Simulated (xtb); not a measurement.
**Calculation of the molecule and its ions of C₃H₆Al (charge −1) (part 1 of 2)**

C₃H₆Al, charge −1, computed with GFN1-xTB, GBSA solvent h2o (xtb 6.7.1).

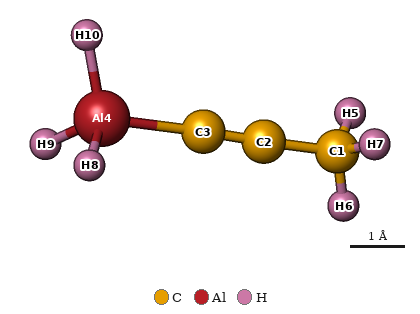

Fig. 1: The structure (ball-and-stick view, seen at a tilt; atoms are numbered from 1 in the order of the input). Sticks mark near contacts. Bond lengths as drawn: Al–C 2.03 Å, Al–H 1.61 to 1.63 Å, C–C 1.21 to 1.45 Å and C–H 1.06 to 1.11 Å.

## Input (in.coord)
```
$coord angs
    -1.4030490     0.4700210    -1.8145210  C
    -0.5404650     0.1827540    -0.6811110  C
     0.2074700    -0.0476800     0.2391170  C
     1.4236290    -0.4930530     1.8000790  Al
    -1.3516110     1.5477090    -2.0754180  H
    -2.4567530     0.2588710    -1.5366020  H
    -1.1499670    -0.0958150    -2.6744000  H
     1.5166090    -2.1059810     1.9840090  H
     0.8557070     0.1538460     3.1632160  H
     2.9073080     0.0999270     1.5392490  H
$end
```

## File input.inp
```
$chrg -1
$spin 0
$end
```

Machine: 1 thread of Intel Xeon @ 2.90GHz (Ice Lake), 16 GiB of memory available, shared host.

Launched with:
```bash
xtb in.coord --gbsa h2o --input input.inp --vipea --dipole --gfn 2 --parallel 1 > xtb.out 2> xtb.err
```

## What the program printed
```
* xtb version 6.7.1
   ID    Z sym.   atoms
    1    6 C      1-3
    2   13 Al     4
    3    1 H      5-10

           -------------------------------------------------
          |                Calculation Setup                |
           -------------------------------------------------

          program call               : xtb in.coord --gbsa h2o --input input.inp --vipea --dipole --gfn 2 --parallel 1
          coordinate file            : in.coord
          omp threads                :                     1

           -------------------------------------------------
          |                 G F N 1 - x T B                 |
           -------------------------------------------------

      * Hamiltonian:
        H0-scaling (s, p, d)           1.850000    2.250000    2.000000
        zeta-weighting                 0.000000
      * Dispersion:
        s8                             2.400000
        a1                             0.630000
        a2                             5.000000
        s9                             0.000000
      * Repulsion:
        kExp                           1.500000
        rExp                           1.000000
      * Coulomb:
        alpha                          2.000000
        third order                    atomic
        anisotropic                    false
      * Halogen bond correction:
        rad-scale                      1.300000
        damping                        0.440000

      * Solvation model:               GBSA
        Solvent                        h2o
        Parameter file                 internal GFN1-xTB/GBSA
        Dielectric constant                7.8500E+01
        Reference state                gsolv [1 M gas/solution]
        Free energy shift                  2.0755E-03 Eh       1.3024E+00 kcal/mol
        Temperature                        2.9815E+02 K
        Density                            9.9800E-01 kg/L
        Solvent mass                       1.8000E+01 g/mol
        Interaction kernel             Still
        Born radius scaling (c1)           1.5808E+00
        Born radii integrator          GBOBC
        Born offset                        1.3596E-02 a0       2.5692E-02 AA
        H-bond correction              true
        Ion screening                  false
        Surface tension                    1.0000E-05 Eh       1.5569E+01 dyn/cm
        Grid points                               230 per atom

          ...................................................
          :                      SETUP                      :
          :.................................................:
          :  # basis functions                  34          :
          :  # atomic orbitals                  33          :
          :  # shells                           21          :
          :  # electrons                        22          :
          :  # halogen bonds                     0          :
          :  max. iterations                   250          :
          :  Hamiltonian                  GFN1-xTB          :
          :  restarted?                      false          :
          :  GBSA solvation                   true          :
          :  PC potential                    false          :
          :  electronic temp.          300.0000000     K    :
          :  accuracy                    1.0000000          :
          :  -> integral cutoff          0.2500000E+02      :
          :  -> integral neglect         0.1000000E-07      :
          :  -> SCF convergence          0.1000000E-05 Eh   :
          :  -> wf. convergence          0.2000000E-04 e    :
          :  Broyden damping             0.4000000          :
          :  net charge                         -1          :
          :  unpaired electrons                  0          :
          ...................................................

 iter      E             dE          RMSdq      gap      omega  full diag
   1    -11.2406952 -0.112407E+02  0.812E+00    6.37       0.0  T
   2    -11.2959117 -0.552165E-01  0.487E+00    6.41       1.0  T
   3    -11.2982483 -0.233664E-02  0.130E+00    6.04       1.0  T
   4    -11.2988985 -0.650180E-03  0.223E-01    6.02       1.0  T
   5    -11.2990748 -0.176246E-03  0.229E-02    6.13       1.4  T
   6    -11.2990759 -0.115449E-05  0.105E-02    6.13       3.0  T
   7    -11.2990761 -0.140866E-06  0.116E-03    6.13      27.3  T
   8    -11.2990761 -0.188914E-08  0.331E-04    6.13      95.6  T
   9    -11.2990761 -0.595040E-09  0.618E-05    6.13     511.5  T
  10    -11.2990761 -0.261249E-10  0.661E-06    6.13    4785.9  T

   *** convergence criteria satisfied after 10 iterations ***

         #    Occupation            Energy/Eh            Energy/eV
      -------------------------------------------------------------
         1        2.0000           -0.6188341             -16.8393
       ...           ...                  ...                  ...
         5        2.0000           -0.5064321             -13.7807
         6        2.0000           -0.4664554             -12.6929
         7        2.0000           -0.3967413             -10.7959
         8        2.0000           -0.3963174             -10.7843
         9        2.0000           -0.3909865             -10.6393
        10        2.0000           -0.3744574             -10.1895
        11        2.0000           -0.3739394             -10.1754 (HOMO)
        12                         -0.1485058              -4.0410 (LUMO)
        13                         -0.1481132              -4.0304
        14                         -0.1208057              -3.2873
        15                         -0.0519828              -1.4145
        16                         -0.0511319              -1.3914
       ...                                ...                  ...
        33                          1.2787820              34.7974
      -------------------------------------------------------------
                  HL-Gap            0.2254336 Eh            6.1344 eV
             Fermi-level           -0.2612226 Eh           -7.1082 eV

 SCC (total)                   0 d,  0 h,  0 min,  0.007 sec
 SCC setup                      ...        0 min,  0.000 sec (  2.888%)
 Dispersion                     ...        0 min,  0.000 sec (  0.413%)
 classical contributions        ...        0 min,  0.000 sec (  0.214%)
 integral evaluation            ...        0 min,  0.002 sec ( 24.259%)
 iterations                     ...        0 min,  0.002 sec ( 27.645%)
 molecular gradient             ...        0 min,  0.003 sec ( 43.331%)
 printout                       ...        0 min,  0.000 sec (  1.147%)

         :::::::::::::::::::::::::::::::::::::::::::::::::::::
         ::                     SUMMARY                     ::
         :::::::::::::::::::::::::::::::::::::::::::::::::::::
         :: total energy             -11.114613222892 Eh    ::
         :: total w/o Gsasa/hb       -11.110765850404 Eh    ::
         :: gradient norm              0.049718157840 Eh/a0 ::
         :: HOMO-LUMO gap              6.134361189790 eV    ::
         ::.................................................::
         :: SCC energy               -11.299076061102 Eh    ::
         :: -> electrostatic           0.116409590582 Eh    ::
         :: -> Gsolv                  -0.080719841212 Eh    ::
         ::    -> Gelec               -0.076872468724 Eh    ::
         ::    -> Gsasa               -0.004964776047 Eh    ::
         ::    -> Ghb                 -0.000958067082 Eh    ::
         ::    -> Gshift               0.002075470640 Eh    ::
         :: repulsion energy           0.186979108540 Eh    ::
         :: dispersion energy         -0.002516270330 Eh    ::
         :: halogen bond corr.         0.000000000000 Eh    ::
         :: add. restraining           0.000000000000 Eh    ::
         :: total charge              -1.000000000000 e     ::
         :::::::::::::::::::::::::::::::::::::::::::::::::::::

           -------------------------------------------------
          |        vertical delta SCC IP calculation        |
           -------------------------------------------------

 iter      E             dE          RMSdq      gap      omega  full diag
   1    -10.8908283 -0.108908E+02  0.126E+00    6.13       0.0  T
   2    -10.8931521 -0.232379E-02  0.748E-01    6.28       1.0  T
   3    -10.8888877  0.426437E-02  0.800E-01    6.07       1.0  T
   4    -10.8948208 -0.593306E-02  0.300E-01    6.22       1.0  T
   5    -10.8948879 -0.670698E-04  0.227E-01    6.27       1.0  T
   6    -10.8954425 -0.554687E-03  0.634E-02    6.23       1.0  T
   7    -10.8954396  0.297930E-05  0.357E-02    6.23       1.0  T
   8    -10.8954407 -0.108724E-05  0.291E-02    6.23       1.1  T
   9    -10.8954481 -0.746485E-05  0.395E-03    6.23       8.0  T
  10    -10.8954483 -0.150512E-06  0.732E-04    6.23      43.2  T
  11    -10.8954483  0.242751E-08  0.516E-04    6.23      61.3  T
  12    -10.8954483 -0.367962E-08  0.106E-04    6.23     298.6  T
  13    -10.8954483 -0.971294E-10  0.294E-05    6.23    1075.9  T
     SCC iter.                  ...        0 min,  0.002 sec
     gradient                   ...        0 min,  0.003 sec
------------------------------------------------------------------------
empirical IP shift (eV):    4.8455
delta SCC IP (eV):    6.1378
------------------------------------------------------------------------
           -------------------------------------------------
          |        vertical delta SCC EA calculation        |
           -------------------------------------------------

 iter      E             dE          RMSdq      gap      omega  full diag
   1    -11.3673719 -0.113674E+02  0.277E+00    0.01       0.0  T
   2    -11.4083637 -0.409918E-01  0.129E+00    0.03       1.0  T
   3    -11.3841015  0.242622E-01  0.141E+00    0.11       1.0  T
   4    -11.3999950 -0.158935E-01  0.125E+00    0.01       1.0  T
   5    -11.4051050 -0.511004E-02  0.851E-01    0.02       1.0  T
   6    -11.4060156 -0.910577E-03  0.757E-01    0.02       1.0  T
   7    -11.4090152 -0.299958E-02  0.518E-01    0.02       1.0  T
   8    -11.4115496 -0.253441E-02  0.269E-01    0.02       1.0  T
   9    -11.4081262  0.342338E-02  0.662E-01    0.02       1.0  T
  10    -11.4126165 -0.449030E-02  0.177E-01    0.03       1.0  T
  11    -11.4127179 -0.101403E-03  0.207E-01    0.02       1.0  T
  12    -11.4125461  0.171803E-03  0.241E-01    0.02       1.0  T
  13    -11.4132263 -0.680132E-03  0.264E-01    0.02       1.0  T
  14    -11.4126306  0.595697E-03  0.185E-01    0.03       1.0  T
  15    -11.4117161  0.914463E-03  0.182E-01    0.03       1.0  T
  16    -11.4109036  0.812520E-03  0.338E-01    0.03       1.0  T
  17    -11.4107900  0.113608E-03  0.369E-01    0.03       1.0  T
  18    -11.4119345 -0.114451E-02  0.191E-01    0.03       1.0  T
  19    -11.4125057 -0.571173E-03  0.245E-01    0.02       1.0  T
  20    -11.4130066 -0.500940E-03  0.272E-01    0.02       1.0  T
  21    -11.4126254  0.381215E-03  0.243E-01    0.02       1.0  T
  22    -11.4121255  0.499905E-03  0.192E-01    0.03       1.0  T
  23    -11.4116837  0.441827E-03  0.207E-01    0.03       1.0  T
  24    -11.4116651  0.185666E-04  0.209E-01    0.03       1.0  T
  25    -11.4118081 -0.143060E-03  0.199E-01    0.03       1.0  T
  26    -11.4121872 -0.379047E-03  0.204E-01    0.03       1.0  T
  27    -11.4120316  0.155608E-03  0.200E-01    0.03       1.0  T
  28    -11.4115108  0.520740E-03  0.234E-01    0.03       1.0  T
  29    -11.4110809  0.429938E-03  0.301E-01    0.03       1.0  T
  30    -11.4101160  0.964922E-03  0.464E-01    0.02       1.0  T
  31    -11.4076526  0.246335E-02  0.949E-01    0.02       1.0  T
  32    -11.4072893  0.363296E-03  0.126E+00    0.02       1.0  T
  33    -11.4088880 -0.159866E-02  0.619E-01    0.02       1.0  T
  34    -11.4072875  0.160052E-02  0.992E-01    0.02       1.0  T
  35    -11.4072266  0.608632E-04  0.140E+00    0.02       1.0  T
  36    -11.4092228 -0.199622E-02  0.535E-01    0.02       1.0  T
  37    -11.4075330  0.168983E-02  0.846E-01    0.02       1.0  T
  38    -11.4078844 -0.351417E-03  0.190E+00    0.02       1.0  T
  39    -11.4315774 -0.236930E-01  0.743E-01    0.02       1.0  T
  40    -18.3531255 -0.692155E+01  0.118E+01    0.00       1.0  T
  41   -162.8901136 -0.144537E+03  0.339E+01    0.22       1.0  T
  42   -162.9468301 -0.567165E-01  0.339E+01    0.22       1.0  T
  43   -177.4944150 -0.145476E+02  0.310E+01    0.26       1.0  T
  44   -179.5848006 -0.209039E+01  0.293E+01    0.17       1.0  T
  45   -179.5755148  0.928585E-02  0.289E+01    0.17       1.0  T
  46   -179.5730447  0.247008E-02  0.289E+01    0.17       1.0  T
  47   -179.0917705  0.481274E+00  0.301E+01    0.15       1.0  T
  48    -11.4095825  0.167682E+03  0.310E+00    0.02       1.0  T
  49   -134.1740418 -0.122764E+03  0.333E+01    0.05       1.0  T
  50   -178.7124962 -0.445385E+02  0.298E+01    0.07       1.0  T
  51   -173.5750617  0.513743E+01  0.554E+01    4.36       1.0  T
  52   -170.1900646  0.338500E+01  0.787E+01   42.79       1.0  T
  53   -169.5776411  0.612423E+00  0.539E+01  113.98       1.0  T
  54   -171.1713387 -0.159370E+01  0.726E+01   23.78       1.0  T
  55   -171.1935586 -0.222199E-01  0.335E+01   15.09       1.0  T
  56   -172.8409908 -0.164743E+01  0.695E+01    9.13       1.0  T
  57     -7.8523648  0.164989E+03  0.174E+01    0.56       1.0  T
  58   -169.1414677 -0.161289E+03  0.694E+01  260.43       1.0  T
  59   -161.3989035  0.774256E+01  0.364E+01    8.45       1.0  T
  60   -169.1603316 -0.776143E+01  0.432E+01  120.40       1.0  T
```

Cost: the xtb run behind this (10 atoms in its input) needed 0.15 s of wall time on one thread of Intel Xeon Platinum 8375C (Ice Lake). The machine was shared with other jobs, which can slow a run.
